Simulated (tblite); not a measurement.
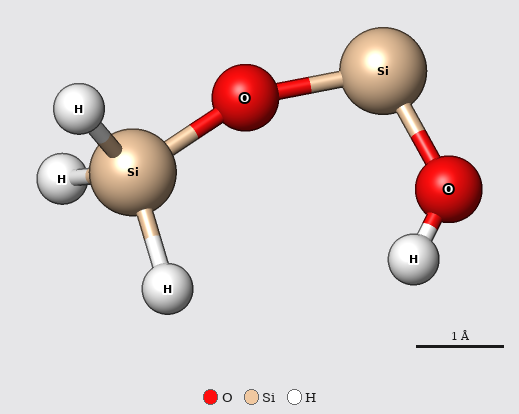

The structure as given in the input (ball-and-stick view, seen at a tilt). Bond lengths as drawn: H–O 0.96 Å, H–Si 1.46 to 1.47 Å and O–Si 1.61 to 1.64 Å.

## Geometry relaxation of Si2H4O2

The run: geometry relaxation of Si2H4O2. Method and program: GFN2-xTB, R-SCC (tblite 0.8.0).

The geometry comes from this level: GFN2-xTB.

### Input (job.py)
```python
"""GFN2-xTB geometry optimisation"""
import json
import numpy as np
from tblite.interface import Calculator
from tblite.interface import symbols_to_numbers
from scipy.optimize import minimize

symbols = list(map(str, np.loadtxt("geom.xyz", skiprows=2, usecols=0, dtype=str, ndmin=1)))
numbers = np.array(symbols_to_numbers(symbols))
positions = np.loadtxt("geom.xyz", skiprows=2, usecols=(1, 2, 3), ndmin=2) / 0.529177210903

xtb = Calculator("GFN2-xTB", numbers, positions, charge=0, uhf=0)
xtb.set("verbosity", 0)
xtb.set("accuracy", 0.01)
last, frames, energies, grads = [None], [], [], []

def fun(x):
    xtb.update(x.reshape(-1, 3))
    last[0] = xtb.singlepoint(last[0])
    return float(last[0].get('energy')), last[0].get('gradient').ravel()

def show(x):
    e, g = fun(x)
    frames.append(x.reshape(-1, 3).tolist())
    energies.append(e)
    grads.append(g.reshape(-1, 3).tolist())
    print(f"{len(energies) - 1:4d} {e:16.9f} {np.abs(g).max():12.3e} {np.linalg.norm(g):12.3e}")

print("step      energy/Eh       max grad     grad norm")
show(positions.ravel())
opt = minimize(fun, positions.ravel(), jac=True, method="BFGS", callback=show, options={"gtol": 3e-05, "maxiter": 500})
print("converged:", opt.success, "-", opt.message)
fun(opt.x)
wfn = last[0]
final = opt.x.reshape(-1, 3)
print("final geometry (angstrom)")
for s, p in zip(symbols, final * 0.529177210903):
    print(f"{s:<2} {p[0]:12.6f} {p[1]:12.6f} {p[2]:12.6f}")
print(f"Energy: {wfn.get('energy'):.8f} Eh")
eps = np.atleast_2d(wfn.get("orbital-energies")) * 27.211386
occ = np.atleast_2d(wfn.get("orbital-occupations"))
filled = occ.sum(axis=0) if eps.shape[0] == 1 else occ[0]
homo = np.nonzero(filled > 0.5)[0].max()
print("  MO   occupation   energy/eV")
for i in range(max(0, homo - 4), min(eps.shape[1], homo + 5)):
    print(f"{i + 1:4d} {filled[i]:10.4f} {eps[0, i]:12.4f}")
mu = wfn.get("dipole") * 2.541746
print(f"Dipole moment: {np.linalg.norm(mu):.4f} D, components " + " ".join(f"{c:.4f}" for c in mu))
q = wfn.get("charges")
print("Charges:", " ".join(f"{s}{i + 1}={c:+.4f}" for i, (s, c) in enumerate(zip(symbols, q))))
out = {k: np.asarray(wfn.get(k)).tolist() for k in ("energy", "gradient", "charges", "dipole", "orbital-energies", "orbital-occupations")}
out.update(symbols=symbols, positions=(positions * 0.529177210903).tolist(), final=final.tolist(), frames=frames, step_energies=energies, grads=grads, success=bool(opt.success))
json.dump(out, open("results.json", "w"))
```

### File geom.xyz
```
8

O     -0.466670     1.446300    -1.862840
Si    -0.366910     2.007970    -0.351050
O     -0.040600     0.692310     0.567800
Si     0.249920    -0.861830     0.885580
H     -0.356030     0.536940    -2.148290
H     -0.822670    -1.280090     1.784550
H      1.582940    -0.894140     1.481040
H      0.220030    -1.647460    -0.356770
```

Hardware: 1 thread of Intel Xeon @ 2.70GHz, 189 GiB of memory available, shared host.

Run as:
```bash
python job.py
```

### Log
```
step      energy/Eh       max grad     grad norm
   0    -13.748862069    4.692e-04    9.231e-04
   1    -13.748862648    2.769e-04    4.185e-04
   2    -13.748862876    1.826e-04    3.316e-04
   3    -13.748863065    2.345e-04    3.830e-04
   4    -13.748863364    2.119e-04    4.507e-04
   5    -13.748863763    2.874e-04    4.776e-04
   6    -13.748864057    2.421e-04    3.829e-04
   7    -13.748864251    1.107e-04    2.452e-04
   8    -13.748864334    1.200e-04    1.981e-04
   9    -13.748864399    1.168e-04    1.949e-04
  10    -13.748864470    9.161e-05    1.950e-04
  11    -13.748864534    7.502e-05    1.733e-04
  12    -13.748864580    7.213e-05    1.466e-04
  13    -13.748864615    6.933e-05    1.381e-04
  14    -13.748864650    8.410e-05    1.367e-04
  15    -13.748864681    6.234e-05    1.153e-04
  16    -13.748864698    3.288e-05    7.751e-05
  17    -13.748864706    2.652e-05    5.993e-05
converged: True - Optimization terminated successfully.
final geometry (angstrom)
O     -0.466842     1.447787    -1.863737
Si    -0.367308     2.009150    -0.351454
O     -0.040455     0.691470     0.563361
Si     0.249885    -0.862223     0.885420
H     -0.355323     0.536268    -2.142705
H     -0.821993    -1.280398     1.784422
H      1.582412    -0.893761     1.481509
H      0.219635    -1.648293    -0.356797
Energy: -13.74886471 Eh
  MO   occupation   energy/eV
   8     2.0000     -12.6500
   9     2.0000     -12.4937
  10     2.0000     -11.2353
  11     2.0000     -11.2291
  12     2.0000      -9.8740
  13     0.0000      -5.9961
  14     0.0000      -4.8836
  15     0.0000      -4.1987
  16     0.0000      -4.1255
Dipole moment: 1.7313 D, components 0.2078 -1.6546 -0.4651
Charges: O1=-0.4744 Si2=+0.4828 O3=-0.4593 Si4=+0.5142 H5=+0.2924 H6=-0.1147 H7=-0.1147 H8=-0.1264
```

### Trajectory as extended XYZ (Å, eV, eV/Å), 18 frames, from step=0 to step=17
```
8
Properties=species:S:1:pos:R:3:forces:R:3 step=0 energy=-374.12560
O    -0.4667    1.4463   -1.8628   -0.0015   0.0127  -0.0004
Si   -0.3669    2.0080   -0.3510    0.0023  -0.0095   0.0105
O    -0.0406    0.6923    0.5678   -0.0048   0.0218  -0.0241
Si    0.2499   -0.8618    0.8856   -0.0018  -0.0134   0.0184
H    -0.3560    0.5369   -2.1483    0.0023  -0.0120   0.0060
H    -0.8227   -1.2801    1.7846    0.0067  -0.0001  -0.0060
H     1.5829   -0.8941    1.4810   -0.0019  -0.0003  -0.0011
H     0.2200   -1.6475   -0.3568   -0.0014   0.0007  -0.0033
8
Properties=species:S:1:pos:R:3:forces:R:3 step=1 energy=-374.12561
O    -0.4667    1.4464   -1.8628   -0.0004   0.0034  -0.0037
Si   -0.3669    2.0079   -0.3509    0.0003  -0.0009   0.0047
O    -0.0406    0.6925    0.5675   -0.0004   0.0010  -0.0142
Si    0.2499   -0.8620    0.8858   -0.0020  -0.0013   0.0096
H    -0.3560    0.5368   -2.1482    0.0012  -0.0027   0.0086
H    -0.8226   -1.2801    1.7845    0.0036  -0.0009  -0.0032
H     1.5829   -0.8941    1.4810   -0.0009  -0.0001  -0.0003
H     0.2200   -1.6475   -0.3568   -0.0013   0.0015  -0.0014
8
Properties=species:S:1:pos:R:3:forces:R:3 step=2 energy=-374.12562
O    -0.4667    1.4465   -1.8629    0.0000   0.0008  -0.0027
Si   -0.3669    2.0078   -0.3508   -0.0011   0.0033  -0.0013
O    -0.0407    0.6926    0.5673    0.0018  -0.0092  -0.0081
Si    0.2499   -0.8620    0.8860   -0.0007   0.0034   0.0020
H    -0.3560    0.5367   -2.1481    0.0008   0.0007   0.0094
H    -0.8225   -1.2801    1.7844    0.0005  -0.0016  -0.0005
H     1.5829   -0.8941    1.4810   -0.0001   0.0002   0.0003
H     0.2200   -1.6474   -0.3568   -0.0012   0.0024   0.0008
8
Properties=species:S:1:pos:R:3:forces:R:3 step=3 energy=-374.12562
O    -0.4667    1.4466   -1.8630    0.0003  -0.0001  -0.0012
Si   -0.3669    2.0079   -0.3508   -0.0018   0.0050  -0.0053
O    -0.0407    0.6925    0.5669    0.0024  -0.0121  -0.0046
Si    0.2498   -0.8620    0.8861    0.0010   0.0036  -0.0039
H    -0.3559    0.5367   -2.1478    0.0006   0.0024   0.0095
H    -0.8225   -1.2801    1.7844   -0.0019  -0.0022   0.0019
H     1.5829   -0.8941    1.4810    0.0006   0.0003   0.0010
H     0.2200   -1.6474   -0.3568   -0.0011   0.0029   0.0027
8
Properties=species:S:1:pos:R:3:forces:R:3 step=4 energy=-374.12563
O    -0.4667    1.4467   -1.8631    0.0005  -0.0004   0.0005
Si   -0.3669    2.0079   -0.3508   -0.0023   0.0058  -0.0088
O    -0.0406    0.6923    0.5664    0.0023  -0.0109  -0.0012
Si    0.2498   -0.8620    0.8863    0.0031   0.0013  -0.0103
H    -0.3559    0.5366   -2.1473    0.0004   0.0035   0.0091
H    -0.8224   -1.2802    1.7843   -0.0047  -0.0026   0.0046
H     1.5829   -0.8941    1.4810    0.0015   0.0005   0.0019
H     0.2199   -1.6473   -0.3568   -0.0008   0.0028   0.0043
8
Properties=species:S:1:pos:R:3:forces:R:3 step=5 energy=-374.12564
O    -0.4667    1.4470   -1.8633    0.0003   0.0001   0.0017
Si   -0.3670    2.0081   -0.3509   -0.0022   0.0052  -0.0100
O    -0.0405    0.6918    0.5654    0.0012  -0.0045   0.0017
Si    0.2498   -0.8620    0.8866    0.0048  -0.0030  -0.0148
H    -0.3558    0.5366   -2.1464    0.0003   0.0032   0.0074
H    -0.8224   -1.2804    1.7843   -0.0065  -0.0026   0.0068
H     1.5829   -0.8941    1.4811    0.0025   0.0007   0.0029
H     0.2198   -1.6470   -0.3567   -0.0004   0.0009   0.0043
8
Properties=species:S:1:pos:R:3:forces:R:3 step=6 energy=-374.12565
O    -0.4667    1.4472   -1.8634   -0.0001   0.0011   0.0008
Si   -0.3671    2.0083   -0.3510   -0.0014   0.0035  -0.0069
O    -0.0405    0.6915    0.5645   -0.0001   0.0021   0.0023
Si    0.2498   -0.8620    0.8866    0.0039  -0.0051  -0.0124
H    -0.3557    0.5365   -2.1455    0.0005   0.0014   0.0053
H    -0.8224   -1.2806    1.7843   -0.0052  -0.0016   0.0060
H     1.5829   -0.8941    1.4812    0.0024   0.0007   0.0031
H     0.2197   -1.6468   -0.3566    0.0000  -0.0021   0.0017
8
Properties=species:S:1:pos:R:3:forces:R:3 step=7 energy=-374.12566
O    -0.4667    1.4474   -1.8635   -0.0005   0.0018  -0.0011
Si   -0.3672    2.0085   -0.3512   -0.0005   0.0017  -0.0019
O    -0.0404    0.6913    0.5640   -0.0008   0.0057   0.0017
Si    0.2499   -0.8621    0.8865    0.0011  -0.0038  -0.0057
H    -0.3556    0.5365   -2.1449    0.0006  -0.0008   0.0035
H    -0.8225   -1.2807    1.7844   -0.0016  -0.0001   0.0030
H     1.5829   -0.8941    1.4812    0.0014   0.0006   0.0025
H     0.2196   -1.6467   -0.3565    0.0002  -0.0051  -0.0021
8
Properties=species:S:1:pos:R:3:forces:R:3 step=8 energy=-374.12566
O    -0.4667    1.4474   -1.8636   -0.0006   0.0017  -0.0020
Si   -0.3672    2.0086   -0.3513    0.0000   0.0010   0.0008
O    -0.0404    0.6913    0.5639   -0.0007   0.0047   0.0011
Si    0.2500   -0.8622    0.8863   -0.0008  -0.0011  -0.0009
H    -0.3556    0.5365   -2.1446    0.0006  -0.0015   0.0027
H    -0.8225   -1.2807    1.7845    0.0011   0.0008   0.0006
H     1.5830   -0.8941    1.4813    0.0001   0.0005   0.0016
H     0.2196   -1.6468   -0.3565    0.0003  -0.0062  -0.0039
8
Properties=species:S:1:pos:R:3:forces:R:3 step=9 energy=-374.12566
O    -0.4668    1.4475   -1.8636   -0.0005   0.0011  -0.0021
Si   -0.3672    2.0087   -0.3514    0.0002   0.0006   0.0019
O    -0.0404    0.6913    0.5639   -0.0003   0.0022   0.0006
Si    0.2500   -0.8623    0.8862   -0.0019   0.0016   0.0019
H    -0.3556    0.5365   -2.1445    0.0006  -0.0013   0.0024
H    -0.8226   -1.2807    1.7846    0.0029   0.0015  -0.0013
H     1.5830   -0.8940    1.4814   -0.0013   0.0005   0.0006
H     0.2196   -1.6469   -0.3566    0.0003  -0.0060  -0.0041
8
Properties=species:S:1:pos:R:3:forces:R:3 step=10 energy=-374.12566
O    -0.4668    1.4476   -1.8637   -0.0003   0.0001  -0.0010
Si   -0.3673    2.0088   -0.3514    0.0003   0.0001   0.0018
O    -0.0404    0.6914    0.5639    0.0001  -0.0008   0.0003
Si    0.2500   -0.8623    0.8861   -0.0022   0.0035   0.0027
H    -0.3556    0.5365   -2.1442    0.0004  -0.0006   0.0021
H    -0.8225   -1.2807    1.7847    0.0040   0.0019  -0.0027
H     1.5830   -0.8940    1.4815   -0.0028   0.0004  -0.0005
H     0.2196   -1.6471   -0.3567    0.0003  -0.0047  -0.0027
8
Properties=species:S:1:pos:R:3:forces:R:3 step=11 energy=-374.12566
O    -0.4668    1.4477   -1.8638    0.0001  -0.0008   0.0007
Si   -0.3673    2.0089   -0.3515    0.0002  -0.0003   0.0010
O    -0.0404    0.6915    0.5638    0.0003  -0.0026   0.0001
Si    0.2500   -0.8623    0.8860   -0.0014   0.0036   0.0011
H    -0.3555    0.5364   -2.1438    0.0003   0.0002   0.0016
H    -0.8225   -1.2807    1.7847    0.0039   0.0020  -0.0030
H     1.5830   -0.8940    1.4815   -0.0038   0.0005  -0.0014
H     0.2196   -1.6474   -0.3568    0.0004  -0.0026  -0.0001
8
Properties=species:S:1:pos:R:3:forces:R:3 step=12 energy=-374.12567
O    -0.4668    1.4478   -1.8639    0.0003  -0.0012   0.0021
Si   -0.3673    2.0090   -0.3515    0.0002  -0.0004   0.0002
O    -0.0404    0.6915    0.5637    0.0001  -0.0022  -0.0002
Si    0.2499   -0.8623    0.8859   -0.0001   0.0019  -0.0015
H    -0.3555    0.5364   -2.1435    0.0002   0.0005   0.0011
H    -0.8224   -1.2807    1.7847    0.0026   0.0017  -0.0023
H     1.5829   -0.8939    1.4816   -0.0037   0.0005  -0.0016
H     0.2196   -1.6477   -0.3569    0.0005  -0.0008   0.0023
8
Properties=species:S:1:pos:R:3:forces:R:3 step=13 energy=-374.12567
O    -0.4668    1.4478   -1.8639    0.0004  -0.0011   0.0027
Si   -0.3673    2.0090   -0.3515    0.0002  -0.0003   0.0000
O    -0.0404    0.6915    0.5635   -0.0002  -0.0008  -0.0005
Si    0.2499   -0.8623    0.8859    0.0007  -0.0002  -0.0036
H    -0.3554    0.5364   -2.1433    0.0001   0.0002   0.0006
H    -0.8223   -1.2806    1.7846    0.0011   0.0013  -0.0013
H     1.5828   -0.8939    1.4816   -0.0027   0.0006  -0.0014
H     0.2196   -1.6478   -0.3569    0.0005   0.0003   0.0035
8
Properties=species:S:1:pos:R:3:forces:R:3 step=14 energy=-374.12567
O    -0.4668    1.4478   -1.8639    0.0003  -0.0008   0.0025
Si   -0.3673    2.0090   -0.3515    0.0001   0.0002   0.0004
O    -0.0404    0.6914    0.5635   -0.0005   0.0009  -0.0008
Si    0.2499   -0.8622    0.8858    0.0011  -0.0019  -0.0043
H    -0.3554    0.5363   -2.1430    0.0002  -0.0004   0.0000
H    -0.8222   -1.2806    1.7846   -0.0005   0.0008  -0.0003
H     1.5827   -0.8939    1.4816   -0.0011   0.0006  -0.0010
H     0.2196   -1.6480   -0.3569    0.0005   0.0006   0.0035
8
Properties=species:S:1:pos:R:3:forces:R:3 step=15 energy=-374.12567
O    -0.4668    1.4478   -1.8638    0.0002  -0.0005   0.0017
Si   -0.3673    2.0091   -0.3515    0.0001   0.0008   0.0010
O    -0.0404    0.6914    0.5634   -0.0006   0.0017  -0.0010
Si    0.2499   -0.8622    0.8856    0.0008  -0.0023  -0.0032
H    -0.3553    0.5363   -2.1428    0.0002  -0.0009  -0.0003
H    -0.8220   -1.2805    1.7845   -0.0016   0.0004   0.0003
H     1.5825   -0.8938    1.4816    0.0006   0.0006  -0.0006
H     0.2196   -1.6482   -0.3569    0.0004   0.0003   0.0022
8
Properties=species:S:1:pos:R:3:forces:R:3 step=16 energy=-374.12567
O    -0.4668    1.4478   -1.8638    0.0001  -0.0005   0.0010
Si   -0.3673    2.0091   -0.3515    0.0000   0.0011   0.0013
O    -0.0404    0.6915    0.5634   -0.0004   0.0011  -0.0009
Si    0.2499   -0.8622    0.8855    0.0001  -0.0012  -0.0010
H    -0.3553    0.5363   -2.1427    0.0002  -0.0010  -0.0004
H    -0.8220   -1.2804    1.7844   -0.0017   0.0003   0.0001
H     1.5824   -0.8938    1.4815    0.0014   0.0005  -0.0005
H     0.2196   -1.6482   -0.3568    0.0003  -0.0003   0.0004
8
Properties=species:S:1:pos:R:3:forces:R:3 step=17 energy=-374.12567
O    -0.4668    1.4478   -1.8637    0.0001  -0.0005   0.0007
Si   -0.3673    2.0091   -0.3514    0.0000   0.0011   0.0010
O    -0.0405    0.6915    0.5634   -0.0002   0.0001  -0.0006
Si    0.2499   -0.8622    0.8854   -0.0003   0.0000   0.0005
H    -0.3553    0.5363   -2.1427    0.0001  -0.0007  -0.0001
H    -0.8220   -1.2804    1.7844   -0.0013   0.0004  -0.0002
H     1.5824   -0.8938    1.4815    0.0014   0.0005  -0.0006
H     0.2196   -1.6483   -0.3568    0.0003  -0.0008  -0.0006
```

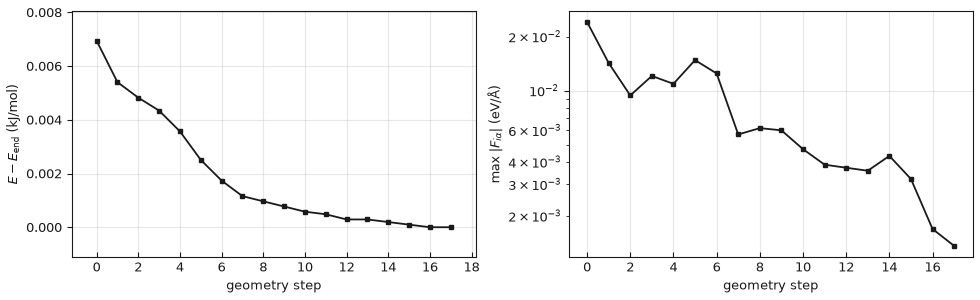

Progress of the relaxation, step by step (steps are counted from 0). The atom that moves furthest after the best rigid fit is H5 (0.006 Å). By element the largest moves are H 0.006 Å, O 0.005 Å, Si 0.001 Å. After 17 geometry steps the energy has fallen by 0.01 kJ/mol. The largest force component goes from 0.024 to 0.0014 eV/Å. (Atoms are counted from 1 in the order of the input.)

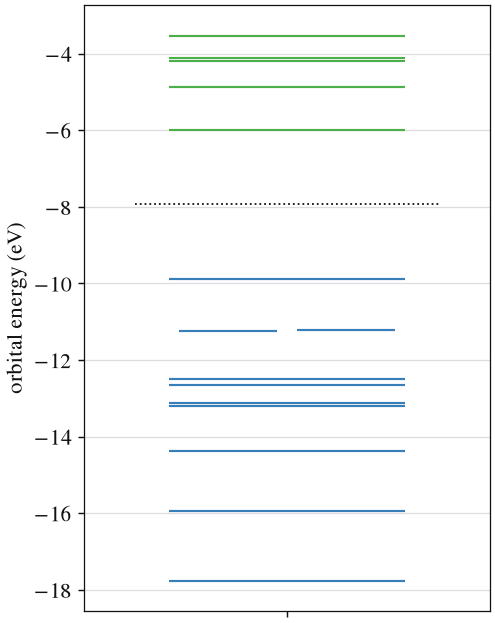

Orbital energies near the frontier; the dotted line parts filled from empty levels, and levels within 0.02 eV of each other stand side by side. Highest filled −9.87 eV, lowest empty −6.00 eV, 3.87 eV apart.

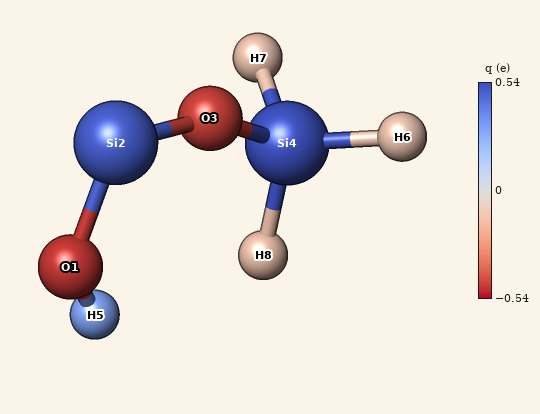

Mulliken charges, as the colour of each atom (ball-and-stick view, seen at an oblique angle; atoms are numbered from 1 in the order of the input). By element: O −0.47 to −0.46, Si +0.48 to +0.51 and H −0.13 to +0.29 e.

### Summary

| quantity | value |
| --- | --- |
| outcome | converged |
| total energy | −13.748865 hartree |
| basis functions | 30 |
| largest force | 0.002 eV/Å |
| HOMO | −9.87 eV |
| LUMO | −6.00 eV |
| dipole moment | 1.73 D |
| wall time | 1.1 s |
| peak memory | 0.081 GiB |
